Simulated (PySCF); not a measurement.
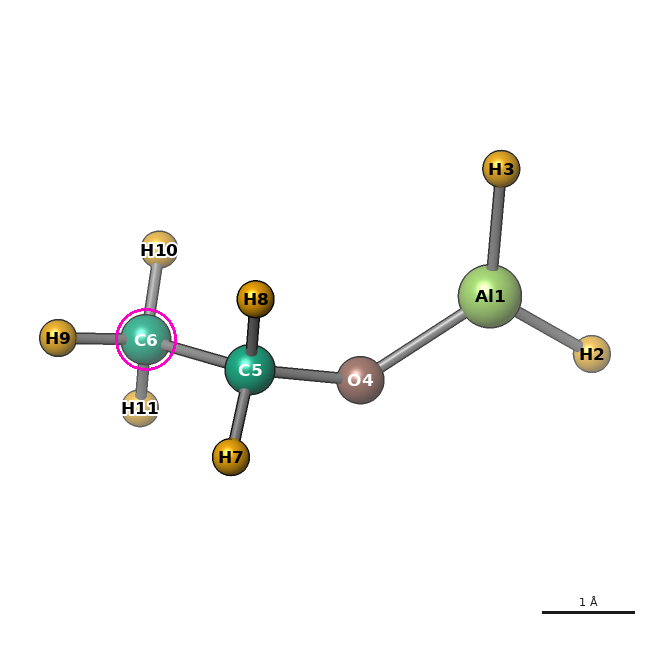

Orthographic view. Atoms fade into the background with distance from the viewer. Computed geometry: PBE0-D3(BJ)/def2-SVP optimisation. No frequency run is at hand to confirm it as a minimum.

> Name the neighbours of the circled atom.

The circled atom is C6; it is bonded to C5, H9, H10, H11.

> Of C6 and H11, which is nearer the viewer?

C6; the bond to H11 points away from the viewer, so it looks shorter than its 1.10 Å.

> What is the shortest path along bonds from the circled atom to H3?

C6–C5–O4–Al1–H3, 4 bonds; through space the two are 4.40 Å apart.

> Which two atoms are farthest apart in space?

H2 and H9, 6.01 Å.

Run time: the PBE0-D3(BJ)/def2-SVP geometry optimisation behind this (11 atoms in its input) took 43 s (wall time) on one thread of Arm Neoverse V2, with a peak memory of 0.37 GiB. The host was shared with other jobs, which can slow a run.
